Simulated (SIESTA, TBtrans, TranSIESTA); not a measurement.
# Green-function transport: 1 layer of CaO(001) between Pb(100) leads, first of a series, part 2 of 5

Aim: the trend of the conductance over a series that starts from 1 layer of CaO(001) between Pb(100) leads. The current runs along the third cell vector; the first and last atoms are layers of the leads.

SIESTA 5.4.2, TranSIESTA 5.4.2 and TBtrans 5.4.2; PBE, numerical atomic orbitals (DZP), PseudoDojo norm-conserving files converted to PSML; Green functions with half-infinite leads (the session's first sound run).

So far. Step 2 (Bulk run of the lead): SIESTA lists orbital radii in bohr. The longest on the lead's atoms, 7.64 bohr, is 4.04 Å, so two such orbitals overlap up to 8.09 Å; the nearest atoms of layers two apart are 12.82 Å apart. The projectors of the pseudopotentials let the Hamiltonian reach a little farther than the overlap.

### 3. Self-consistent junction, 0 V, 15 atoms, case layers 1

This step: PBE, numerical atomic orbitals (DZP), PseudoDojo norm-conserving files converted to PSML; open system by non-equilibrium Green functions (TranSIESTA 5.4.2).

Now the junction itself. A periodic cycle gives a start, then the density is found from Green functions with open boundaries, summed on a complex contour that starts below the deepest valence shell.

The input, DEV.fdf:

```
SystemLabel DEV
NumberOfAtoms 15
NumberOfSpecies 3
%block ChemicalSpeciesLabel
  1 82 Pb
  2 8 O
  3 20 Ca
%endblock ChemicalSpeciesLabel
LatticeConstant 1.0 Ang
%block LatticeVectors
  3.556747 0.000000 0.000000
  0.000000 3.556747 0.000000
  0.000000 0.000000 35.380000
%endblock LatticeVectors
AtomicCoordinatesFormat Ang
%block AtomicCoordinatesAndAtomicSpecies
  0.000000 0.000000 1.257500 1
  1.778374 1.778374 3.772500 1
  0.000000 0.000000 6.287500 1
  1.778374 1.778374 8.802500 1
  0.000000 0.000000 11.317500 1
  1.778374 1.778374 13.832500 1
  1.778374 1.778374 16.432500 2
  0.000000 0.000000 16.432500 3
  1.778374 1.778374 19.032500 1
  0.000000 0.000000 21.547500 1
  1.778374 1.778374 24.062500 1
  0.000000 0.000000 26.577500 1
  1.778374 1.778374 29.092500 1
  0.000000 0.000000 31.607500 1
  1.778374 1.778374 34.122500 1
%endblock AtomicCoordinatesAndAtomicSpecies
XC.Functional GGA
XC.Authors PBE
PAO.BasisSize DZP
PAO.EnergyShift 0.01 Ry
PAO.SplitNorm 0.15
Mesh.Cutoff 300 Ry
ElectronicTemperature 300 K
Spin non-polarized
MaxSCFIterations 200
SCF.MustConverge true
SCF.DM.Tolerance 0.002
SCF.H.Tolerance 0.03 eV
TS.SCF.DM.Tolerance 0.0001
TS.SCF.H.Tolerance 2.205e-04 Ry
SCF.Mixer.Method Pulay
SCF.Mixer.Weight 0.05
SCF.Mixer.History 10
WriteMullikenPop 1
%block kgrid.MonkhorstPack
  8 0 0 0.0
  0 8 0 0.0
  0 0 2 0.0
%endblock kgrid.MonkhorstPack
%block TS.Elecs
  Left
  Right
%endblock TS.Elecs
%block TS.Elec.Left
  HS ELEC.TSHS
  DM-init bulk
  chemical-potential Left
  semi-inf-direction -A3
  electrode-position 1
  bulk true
  Eta 0.0001 eV
  Out-of-core true
  tbt.Out-of-core false
%endblock TS.Elec.Left
%block TS.Elec.Right
  HS ELEC.TSHS
  DM-init bulk
  chemical-potential Right
  semi-inf-direction +A3
  electrode-position end -1
  bulk true
  Eta 0.0001 eV
  Out-of-core true
  tbt.Out-of-core false
%endblock TS.Elec.Right
%block TS.ChemPots
  Left
  Right
%endblock TS.ChemPots
%block TS.ChemPot.Left
  mu V/2
  contour.eq
    begin
      C-Left
      T-Left
    end
%endblock TS.ChemPot.Left
%block TS.Contour.C-Left
  part circle
  from -70.0 eV + V/2 to -10 kT + V/2
  points 40
  method g-legendre
%endblock TS.Contour.C-Left
%block TS.Contour.T-Left
  part tail
  from prev to inf
  points 10
  method g-fermi
%endblock TS.Contour.T-Left
%block TS.ChemPot.Right
  mu -V/2
  contour.eq
    begin
      C-Right
      T-Right
    end
%endblock TS.ChemPot.Right
%block TS.Contour.C-Right
  part circle
  from -70.0 eV - V/2 to -10 kT - V/2
  points 40
  method g-legendre
%endblock TS.Contour.C-Right
%block TS.Contour.T-Right
  part tail
  from prev to inf
  points 10
  method g-fermi
%endblock TS.Contour.T-Right
TS.Elecs.Neglect.Principal true
TS.Contours.Eq.Pole 2.5 eV
%block TS.Contours.nEq
  neq
%endblock TS.Contours.nEq
%block TS.Contour.nEq.neq
  part line
  from -|V|/2 - 5 kT to |V|/2 + 5 kT
  delta 0.02 eV
  method mid-rule
%endblock TS.Contour.nEq.neq
Diag.ParallelOverK true
SaveElectrostaticPotential true
DM.UseSaveDM true
SolutionMethod transiesta
TS.Voltage 0 eV
TS.SCF.dQ.Converge false
TS.Contours.nEq.Eta 0.005 eV
```

On the command line:

```bash
$ OMP_NUM_THREADS=1 mpirun -n 4 siesta DEV.fdf > s0.scf0.out
```

The log of the run:

```text
[set-up: chosen lines alone; mixer, timer, moment and ruler lines and repeats of a warning are left out throughout]
                           *  WELCOME TO SIESTA  *
reinit: Reading from file DEV.fdf
reinit: System Label: DEV
Semicore shell(s) with 10 electrons included in the valence for Pb
Semicore shell(s) with  8 electrons included in the valence for Ca
# WARNING: This information might be incomplete!
siesta: System type = bulk
initatomlists: Number of atoms, orbitals, and projectors:     15   256   265
redata: Spin configuration                          = none
redata: Mesh Cutoff                                 =   300.0000 Ry
redata: Max. number of SCF Iter                     =      200
Total number of electrons:   198.000000
siesta: k-grid: Number of k-points = 77
Electrode: Left has very few k-points in the semi-infinite direction, at least 20 is recommended.
ts: Voltage                                         =    0.0000 Volts
ts: Electronic temperature                          =  300.000000 K
ts: Solution method                                 =    BTD
ts:           >> Electrodes <<
ts: >> Left
ts:   Semi-infinite direction for electrode         = negative wrt. E3
ts:   Chemical shift                                =    0.000000 eV
ts:   Electronic temperature                        =  300.000000 K
ts:   Bulk H, S in electrode region                 =    T
ts: >> Right
ts:   Semi-infinite direction for electrode         = positive wrt. E3
ts:   Chemical shift                                =    0.000000 eV
ts:   Electronic temperature                        =  300.000000 K
ts:   Bulk H, S in electrode region                 =    T
ts:            >> Residual contour <<
ts:    Number of poles                              =   16
ts:          >> Equilibrium contour <<
 Left principal cell is perfect!
 Right principal cell is perfect!
Attempting to read DM, EDM from TSDE file... Failed...
Attempting to read DM from file... Failed...
transiesta: Initialization run using siesta
InitMesh: MESH = 40 x 40 x 384 = 614400
InitMesh: Mesh cutoff (required, used) =   300.000   325.573 Ry
[...]
iscf     Eharris(eV)        E_KS(eV)     FreeEng(eV)     dDmax    Ef(eV) dHmax(eV)
   scf:    1   -26359.530590   -26375.827801   -26375.842100  1.603913 -3.069664 53.379443
   scf:    2   -26154.005319   -26320.770104   -26320.786610  0.245946 -2.312843113.442793
   scf:    3   -26393.631078   -26385.880093   -26385.892623  0.138977 -2.992099  9.569670
   scf:    4   -26388.735468   -26387.638199   -26387.651473  0.050988 -3.055573 11.468791
   scf:    5   -26390.386316   -26389.454539   -26389.470900  0.106385 -3.107954  6.710108
   scf:    6   -26390.552434   -26390.115941   -26390.134644  0.037950 -3.273432  2.071838
   scf:    7   -26389.619392   -26390.115229   -26390.137133  0.123003 -3.389016  7.947109
   scf:    8   -26388.715204   -26389.534695   -26389.558136  0.088736 -3.475221 13.815454
   scf:    9   -26372.997462   -26382.717358   -26382.739658  0.271819 -3.441989 38.932728
   scf:   10   -26387.849431   -26385.483439   -26385.506265  0.121250 -3.479029 33.271485
   scf:   11   -26391.205708   -26390.531981   -26390.553672  0.258319 -3.553536  1.724044
   scf:   12   -26390.561654   -26390.636185   -26390.657354  0.055945 -3.561590  0.815194
   scf:   13   -26390.475633   -26390.593343   -26390.615195  0.043049 -3.559057  3.361445
   scf:   14   -26390.660441   -26390.631984   -26390.653583  0.013775 -3.560560  2.063171
   scf:   15   -26390.653758   -26390.644489   -26390.665922  0.004710 -3.563550  1.150679
   scf:   16   -26390.641369   -26390.649362   -26390.670471  0.012736 -3.567027  0.573613
   scf:   17   -26390.649392   -26390.650696   -26390.671910  0.006433 -3.566581  0.191427
   scf:   18   -26390.650955   -26390.650840   -26390.672031  0.000653 -3.566634  0.126230
   scf:   19   -26390.650967   -26390.650942   -26390.672100  0.000957 -3.566991  0.014726
SCF Convergence by DM+H criterion
max |DM_out - DM_in|         :     0.0009573487
max |H_out - H_in|      (eV) :     0.0147258301
SCF cycle converged after 19 iterations
[...]
*  WELCOME TO TRANSIESTA  *
[...]
transiesta: Initializing bulk DM in electrodes.
[...]
transiesta: Charge distribution, target =    198.00000
Total charge                  [Q]  :    197.99013
Device                        [D]  :     85.25274
Left                          [E1] :    55.25091
Left                 / device [C1] :     0.75564
Right                         [E2] :    55.25091
Right                / device [C2] :     0.73083
Other                         [O]  :      0.74909
Excess charge                [dQ]  : -9.87481E-03
ts-q:         D        E1        C1        E2        C2         dQ
ts-q:    85.191    55.251     0.758    55.251     0.687 -0.113E+00
[...]
iscf     Eharris(eV)        E_KS(eV)     FreeEng(eV)     dDmax    Ef(eV) dHmax(eV)
ts-scf:    1   -30743.590316   -30744.569199   -30744.569199  0.015459 -3.566991  4.004093
ts-q:    85.911    55.251     0.714    55.251     1.126  0.100E+01
ts-scf:    2   -30706.009729   -30739.211925   -30739.211925  0.532963 -3.566991 41.349934
ts-q:    85.420    55.251     0.915    55.251     0.685  0.271E+00
ts-scf:    3   -30731.073182   -30745.766483   -30745.766483  0.528759 -3.566991 13.628180
ts-q:    85.236    55.251     0.636    55.251     0.679 -0.197E+00
ts-scf:    4   -30736.700996   -30743.104037   -30743.104037  0.136906 -3.566991  5.107276
ts-q:    85.281    55.251     0.755    55.251     0.764  0.510E-01
ts-scf:    5   -30748.227833   -30745.834719   -30745.834719  0.036811 -3.566991  1.643607
ts-q:    85.262    55.251     0.754    55.251     0.717 -0.158E-01
ts-scf:    6   -30744.466281   -30745.201189   -30745.201189  0.017682 -3.566991  1.207416
ts-q:    85.267    55.251     0.742    55.251     0.743  0.230E-02
ts-scf:    7   -30745.501245   -30745.369419   -30745.369419  0.009334 -3.566991  0.581001
ts-q:    85.267    55.251     0.759    55.251     0.722 -0.644E-03
ts-scf:    8   -30745.233622   -30745.319417   -30745.319417  0.007078 -3.566991  0.882224
ts-q:    85.263    55.251     0.746    55.251     0.727 -0.129E-01
ts-scf:    9   -30745.100593   -30745.217660   -30745.217660  0.005705 -3.566991  0.304294
ts-q:    85.281    55.251     0.753    55.251     0.769  0.542E-01
ts-scf:   10   -30746.377327   -30745.827598   -30745.827598  0.015811 -3.566991  2.100877
ts-q:    85.270    55.251     0.745    55.251     0.750  0.157E-01
ts-scf:   11   -30745.136775   -30745.489476   -30745.489476  0.008089 -3.566991  1.072483
ts-q:    85.267    55.251     0.751    55.251     0.736  0.401E-02
ts-scf:   12   -30745.279182   -30745.391585   -30745.391585  0.005665 -3.566991  0.091958
ts-q:    85.267    55.251     0.747    55.251     0.738  0.318E-02
ts-scf:   13   -30745.370636   -30745.381683   -30745.381683  0.001226 -3.566991  0.312208
ts-q:    85.266    55.251     0.750    55.251     0.733 -0.459E-03
ts-scf:   14   -30745.313852   -30745.349034   -30745.349034  0.001892 -3.566991  0.036984
ts-q:    85.266    55.251     0.750    55.251     0.734  0.353E-03
ts-scf:   15   -30745.364128   -30745.356481   -30745.356481  0.000254 -3.566991  0.002521
ts-q:    85.266    55.251     0.750    55.251     0.734  0.323E-03
ts-scf:   16   -30745.355427   -30745.355958   -30745.355958  0.000013 -3.566991  0.001143
SCF Convergence by DM+H criterion
max |DM_out - DM_in|         :     0.0000133627
max |H_out - H_in|      (eV) :     0.0011432738
     Q(TS) - Q(dev)          :     0.0003226366
SCF cycle converged after 16 iterations
[...]
siesta: E_KS(eV) =           -26390.7298
[...]
Max    0.470126    constrained
[...]
Max    0.470126    constrained
[...]
transiesta: Charge distribution, target =    198.00000
Total charge                  [Q]  :    198.00032
Device                        [D]  :     85.26600
Left                          [E1] :    55.25091
Left                 / device [C1] :     0.74951
Right                         [E2] :    55.25091
Right                / device [C2] :     0.73390
Other                         [O]  :      0.74909
Excess charge                [dQ]  :  3.22637E-04
[...]
siesta: Final energy (eV):
siesta:  Band Struct. =   -3489.281870
siesta:       Kinetic =   12790.018651
siesta:       Hartree =    4880.733987
siesta:         Edftu =       0.000000
siesta:       Eso     =       0.000000
siesta:    Ext. field =       0.000000
siesta:         Exch. =   -6899.683779
siesta:         Corr. =    -472.105285
siesta:     Bulk bias =       0.000000
siesta:   Exch.-corr. =   -7371.789064
siesta:  Ion-electron =  -21719.792989
siesta:       Ion-ion =  -14969.900364
siesta:       Ekinion =       0.000000
siesta: D3 dispersion =       0.000000
siesta:         Total =  -26390.729779
ts:         E-dN  =       0.000000
ts:     Band Stru =   -1561.778915
ts:       Kinetic =    5326.868593
ts:      Ion-elec =  -18611.269110
ts:         Total =  -30745.355958
siesta:         Fermi =      -3.566991
siesta: Atomic forces (eV/Ang):
siesta:      1    0.000000    0.000000   -0.000611
siesta:      2   -0.000000   -0.000000   -0.002053
siesta:      3    0.000000   -0.000000   -0.008314
siesta:      4   -0.000001   -0.000000   -0.027361
siesta:      5    0.000001    0.000000   -0.046435
siesta:      6   -0.000001   -0.000000   -0.470126
siesta:      7   -0.000001   -0.000002   -0.006253
siesta:      8    0.000003    0.000002   -0.000346
siesta:      9   -0.000000    0.000000    0.469978
siesta:     10    0.000001    0.000000   -0.005069
siesta:     11   -0.000001   -0.000000   -0.023369
siesta:     12    0.000000    0.000001    0.116445
siesta:     13   -0.000000   -0.000000   -0.002897
siesta:     14    0.000000    0.000000    0.001037
siesta:     15   -0.000000   -0.000000   -0.000398
siesta: ----------------------------------------
siesta:    Tot    0.000001    0.000001   -0.005772
[...]
WARNING: BASIS_ENTHALPY and BASIS_HARRIS_ENTHALPY files are deprecated. They will be removed in future releases.
[...]
Mulliken Atomic Populations:
Atom #   charge [q] valence [e]  Species
     1     0.000000   14.000000  Pb
     2    -0.000000   14.000000  Pb
     3     0.000204   13.999796  Pb
     4    -0.000415   14.000415  Pb
     5    -0.003774   14.003774  Pb
     6    -0.235319   14.235319  Pb
     7    -0.558574    6.558574  O
     8     1.036852    8.963148  Ca
     9    -0.235232   14.235232  Pb
    10    -0.000361   14.000361  Pb
    11    -0.011297   14.011297  Pb
    12     0.008079   13.991921  Pb
    13    -0.000485   14.000485  Pb
    14     0.000000   14.000000  Pb
    15    -0.000000   14.000000  Pb
--------------------
 Total    -0.000323
[...]
Job completed
Job completed
```

The job ended after 2.2 min (4 MPI ranks of Intel Xeon at 2.60GHz (Ice Lake), shared host; peak memory 1.2 GiB).

Numbers from this step:

| Quantity | Value |
| --- | --- |
| orbitals | 256 |
| excess charge of the open region | 3.23e-4 e |

The potential energy less E_F, planar mean oscillates, so the rows of the table below give means over windows of 2.53 Å about each position, cut where the curve ends. Its maxima inside the range that stand out by 2 % of the span (Å: eV): 2.5: 0.228, 5.1: 0.223, 7.6: 0.243, 10.0: 0.200, 12.6: 0.160, 15.1: -0.359, 17.7: -0.352, 20.3: 0.177, 22.8: 0.147, 25.3: 0.212, 27.8: 0.230, 30.3: 0.215, 32.9: 0.223. Its minima: 1.3: -11.1, 3.8: -11.1, 6.3: -11.1, 8.8: -11.1, 11.3: -11.1, 13.8: -11.0, 16.4: -19.8, 19.0: -11.0, 21.6: -11.1, 24.0: -11.1, 26.5: -11.1, 29.1: -11.1, 31.6: -11.1, 34.1: -11.1.

Electrostatic, planar mean. Table of potential energy less E_F, planar mean by z; means over each step:

| z (Å) | potential energy less E_F, planar mean (eV) |
| --- | --- |
| 1.26 | -5.06 |
| 3.79 | -5.05 |
| 6.33 | -5.05 |
| 8.86 | -5.06 |
| 11.39 | -5.09 |
| 13.92 | -5.22 |
| 16.45 | -7.40 |
| 18.98 | -5.22 |
| 21.51 | -5.10 |
| 24.04 | -5.09 |
| 26.57 | -5.07 |
| 29.10 | -5.06 |
| 31.63 | -5.06 |
| 34.16 | -5.35 |

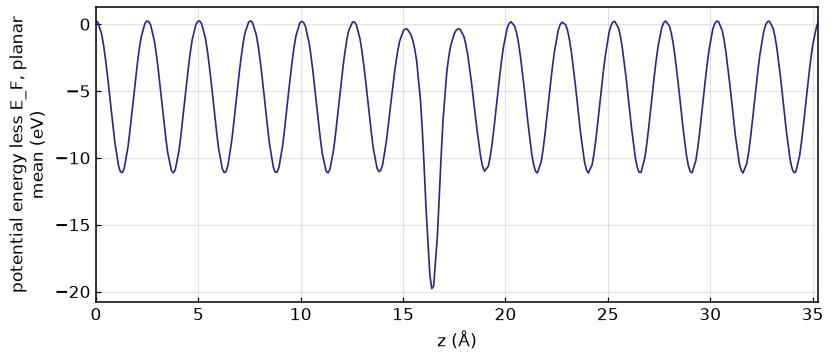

Potential energy less E_F, planar mean, plotted against z.

The open region is not held to a fixed charge; it ends 3.2e-4 electron over neutrality, which is small.

(Part 2 of 5 ends here.)

[Logs are printed without paths, hosts, clocks, repeated set-up lines and the standing remarks that a program may print on its own settings, such as how far it seeks lower states.]

[Hosts, paths, dates, database ids (printed as entryN), source tags and the programs' standing remarks are cut or masked in the printed files.]

[The hand estimate by Mott's formula is printed only where it lies within 25 % of the full integral.]
